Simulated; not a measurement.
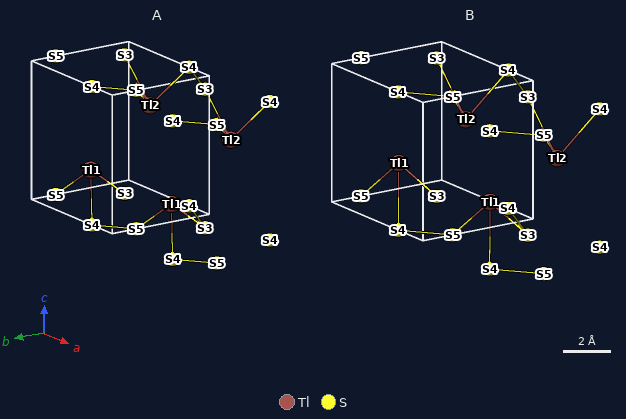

Two geometries of a crystal of Tl2S3 (a generated structure, set up in P321) (coarse preliminary run), drawn at one scale. One is the start of a relaxation, the other its converged end. The picture is a ball-and-stick view of the cell of the calculation, repeated 2 × 1 × 1 with one cell outlined, seen from a free direction.

Level of theory: DFT PBE, scalar-relativistic, plane waves, PAW. (plane-wave cutoff 420 eV; k-point mesh 6 × 6 × 4; occupations gaussian; smearing width 0.1 eV; no spin polarisation; cell and atoms relaxed; force threshold 0.04 eV/Å; at most 70 steps)

> Which one is relaxed?

Structure B is the relaxed one. The largest moves relative to the cell, 0.50 Å, are those of Tl1 and Tl2. Tl2 goes along −c. By element the largest moves are Tl 0.50 Å, S 0.10 Å. Cell: a = b 4.472 → 5.063 Å (+13.2 %), c 6.984 → 6.973 Å (−0.2 %). Volume +28.0 %. Among the contacts that change: Tl1–S3 2.442 → 2.920 Å, S3–S4 1.936 → 2.362 Å. Bond angles that change, for instance: Tl1–S3–Tl2 125.5° → 132.8°, S3–Tl1–S4 74.5° → 67.4°, Tl1–S3–S5 131.4° → 126.6°. The space group stays P321 (No. 150). The energy falls by 1286 meV per atom in 8 accepted moves (9 points after the start). Largest force component: 6.9 eV/Å at the start, 0.0036 eV/Å at the end. The pressure goes from 36.77 to 0.15 GPa. At 1 point the geometry stayed and the basis and grid were re-selected for the new cell (energy shift of 2.6 meV per atom at most each time).

The PBE cell relaxation behind this (5 atoms in its input) needed 79 s of wall time on one thread of Arm Neoverse V1, with a peak memory of 0.38 GiB. Command: `dft run input.yaml --threads 1 --pin off --max-ram 2560MiB --backend cpu --events-out ev --progress --plain --runs-dir out`. The host was shared with other jobs. The program was a development build.
